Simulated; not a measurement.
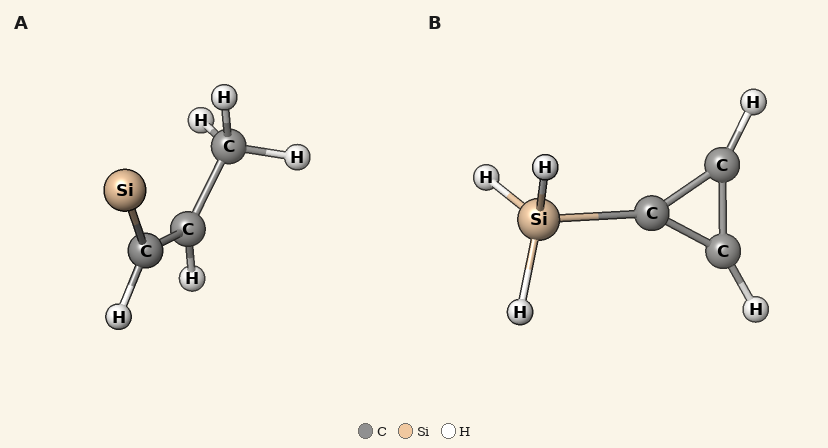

2 stationary structures of one formula. State: charge +1, singlet. Geometries: PBE-D4/def2-SVP. Electronic energies: PBE-D4/def2-SVP, without zero-point energy. No frequency run is at hand to confirm each as a minimum. Each is one conformer, not always the lowest.

### Rank them by energy, lowest first.

A is lowest; B lies 0.684 eV above it.

Of two timed runs behind this (inputs of 9 atoms), the shorter needed 24 s of wall time and the longer 26 s, on 2 threads of Arm Neoverse V2. The hosts were shared, so the times are rough. The program was a development build.
